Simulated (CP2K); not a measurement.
**CH3NO (Nitrosomethane) at PM3**

What is the vertical ionisation energy of CH3NO (Nitrosomethane) at PM3? 

Program for the calculation: CP2K 2026.2.

1 further run of the same task is left out (set aside as unsound or not needed).

**1. The molecule**

The species is CH3NO (6 atoms), meant as a singlet with charge 0. SMILES: `CN=O`. The shape is that of a PBE0-D4/def2-TZVP optimisation.

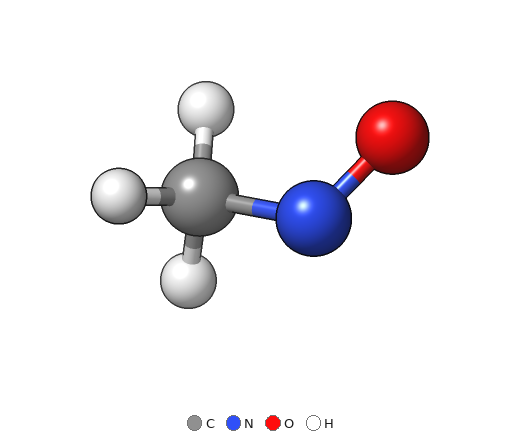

The structure, seen from a chosen angle (carbon grey, nitrogen blue, oxygen red, hydrogen white).

**2. A single-point energy at PM3**

File molecule.xyz:

```xyz
6

C     -0.173320     0.295060    -0.257500
N     -0.093510    -0.930080     0.547430
O      0.960290    -1.089300     1.083500
H     -0.434830    -0.011430    -1.274170
H     -1.017200     0.873040     0.129410
H      0.758570     0.862730    -0.228690
```

File mol.inp:

```
&FORCE_EVAL
    METHOD Quickstep
    &DFT
        &QS
            METHOD PM3
            EPS_DEFAULT 1.0E-10
            &SE
                &COULOMB
                    CUTOFF [angstrom] 50
                    RC_RANGE [angstrom] 0
                &END
                &EXCHANGE
                    CUTOFF [angstrom] 50
                    RC_RANGE [angstrom] 0
                &END
            &END
        &END
        ! isolated system
        &POISSON
            PERIODIC NONE
            POISSON_SOLVER ANALYTIC
        &END
        &SCF
            SCF_GUESS ATOMIC
            EPS_SCF 1.0E-06
            MAX_SCF 100
            ADDED_MOS 4
            &DIAGONALIZATION
                ALGORITHM STANDARD
            &END
            &MIXING
                METHOD DIRECT_P_MIXING
                ALPHA 0.4
            &END
        &END
        ! extra output
        &PRINT
            &MOMENTS
                PERIODIC F
                REFERENCE COM
                MAX_MOMENT 1
            &END
            &MO ON
                ENERGIES T
                OCCUPATION_NUMBERS T
                NDIGITS 6
                &EACH
                    QS_SCF 0
                &END
                ADD_LAST NUMERIC
            &END
            &HIRSHFELD OFF
            &END
        &END
    &END
    &SUBSYS
        &CELL
            ABC 10 10 10.4
            PERIODIC NONE
        &END
        &TOPOLOGY
            COORD_FILE_NAME molecule.xyz
            COORD_FILE_FORMAT XYZ
            &CENTER_COORDINATES
            &END
        &END
    &END
&END
&GLOBAL
    PROJECT_NAME mol
    RUN_TYPE ENERGY
    PRINT_LEVEL MEDIUM
&END
```

The run is started by

```bash
OMP_NUM_THREADS=1 cp2k.psmp -i mol.inp -o mol.out
```

Output:

```text
CP2K| version string:                                       CP2K version 2026.2
[...]
 GLOBAL| Method name                                                        CP2K
[...]
 GLOBAL| Run type                                                         ENERGY
[...]
                             - Atoms:                                          6
[...]
                             - Spherical basis functions:                     15
[...]
 Number of electrons:                                                         18
[...]
     1 P_Mix/Diag. 0.40E+00    0.0     0.74620585       -18.2903740872 -1.83E+01
[...]
    17 DIIS/Diag.  0.10E-06    0.0     0.00000014       -22.7360020572 -1.44E-12
  *** SCF run converged in    17 steps ***
  Core-core repulsion energy [eV]:                            905.56111666911022
  Core Hamiltonian energy [eV]:                              -982.48255261894315
  Two-electron integral energy [eV]:                        -1083.51328678283471
  Electronic energy [eV]:                                   -1524.23919601036050
  Total energy [eV]:                                         -618.67807934125028
  Atomic reference energy [eV]:                               619.07728819713509
  Heat of formation [kcal/mol]:                                 9.20597564543815
[...]
 SE_DIPOLE| Moment [Debye]          0.75391894      -1.51969628       1.26961010
 SE_DIPOLE| Derivative [a.u.]       0.00000000       0.00000000       0.00000000
 ENERGY| Total FORCE_EVAL ( QS ) energy [hartree]            -22.736002057175284
[...]
```

Wall time 0.28 s (1 thread of Arm Neoverse V1, shared host).

**3. The doublet cation, same level**

molecule.xyz is that of step 2.

File gas.inp:

```
&global
  project gas
  run_type ENERGY
  print_level MEDIUM
&end global

&force_eval
  method QS
  &dft
    charge 1
    multiplicity 2
    unrestricted_kohn_sham T
    &qs
      method PM3
      eps_default 1.0E-10
      &se
        &coulomb
          cutoff [angstrom] 50
          rc_range [angstrom] 0
        &end coulomb
        &exchange
          cutoff [angstrom] 50
          rc_range [angstrom] 0
        &end exchange
      &end se
    &end qs
    &poisson
      periodic NONE
      poisson_solver ANALYTIC
    &end poisson
    &scf
      scf_guess ATOMIC
      eps_scf 1.0E-06
      max_scf 100
      added_mos 4
      &diagonalization
        algorithm STANDARD
      &end diagonalization
      &mixing
        method DIRECT_P_MIXING
        alpha 0.4
      &end mixing
    &end scf
    &print
      &moments
        periodic F
        reference COM
        max_moment 1
      &end moments
      &mo ON
        energies T
        occupation_numbers T
        ndigits 6
        &each
          qs_scf 0
        &end each
        add_last NUMERIC
      &end mo
      &hirshfeld OFF
      &end hirshfeld
    &end print
  &end dft
  &subsys
    &cell
      abc 10 10 10.4
      periodic NONE
    &end cell
    &topology
      coord_file_name molecule.xyz
      coord_file_format XYZ
      &center_coordinates
      &end center_coordinates
    &end topology
  &end subsys
&end force_eval
```

The run is started by

```bash
OMP_NUM_THREADS=1 cp2k.psmp -i gas.inp > gas.out 2>&1
```

Output:

```text
CP2K| version string:                                       CP2K version 2026.2
[...]
 GLOBAL| Method name                                                        CP2K
[...]
 GLOBAL| Run type                                                         ENERGY
[...]
                             - Atoms:                                          6
[...]
                             - Spherical basis functions:                     15
[...]
 Number of electrons:                                                          9
[...]
     1 P_Mix/Diag. 0.40E+00    0.0     0.36139297       -17.7993198796 -1.78E+01
[...]
    20 DIIS/Diag.  0.21E-06    0.0     0.00000072       -22.3725584478 -4.69E-12
  *** SCF run converged in    20 steps ***
  Core-core repulsion energy [eV]:                            905.56111666911022
  Core Hamiltonian energy [eV]:                              -936.90185158067868
  Two-electron integral energy [eV]:                        -1154.89508173204331
  Electronic energy [eV]:                                   -1514.34939244670045
  Total energy [eV]:                                         -608.78827577759023
  Atomic reference energy [eV]:                               619.07728819713509
  Heat of formation [kcal/mol]:                               237.27028184279789
[...]
 SE_DIPOLE| Moment [Debye]          1.35331600      -0.59816457       0.93703938
 SE_DIPOLE| Derivative [a.u.]       0.00000000       0.00000000       0.00000000
 ENERGY| Total FORCE_EVAL ( QS ) energy [hartree]            -22.372558447846419
[...]
```

It took 0.3 s on 1 thread of Arm Neoverse V1, shared host.

**4. What came out**

Level: PM3.

```
                                          quantity           value
                       singlet CH3NO: total energy    -22.73600 Eh
                      singlet CH3NO: dipole moment          2.12 D
                        singlet CH3NO: HOMO energy       -10.15 eV
                        singlet CH3NO: LUMO energy        -0.07 eV
                      singlet CH3NO: HOMO–LUMO gap        10.07 eV
                  singlet CH3NO: heat of formation    9.2 kcal/mol
                      doublet cation: total energy    -22.37256 Eh
doublet cation: HOMO energy (highest over α and β)       -19.13 eV
 doublet cation: LUMO energy (lowest over α and β)        -9.61 eV
                 doublet cation: heat of formation  237.3 kcal/mol
vertical ionisation energy (to the doublet cation)        9.890 eV
```

The vertical ionisation energy comes to 9.89 eV (954 kJ/mol).
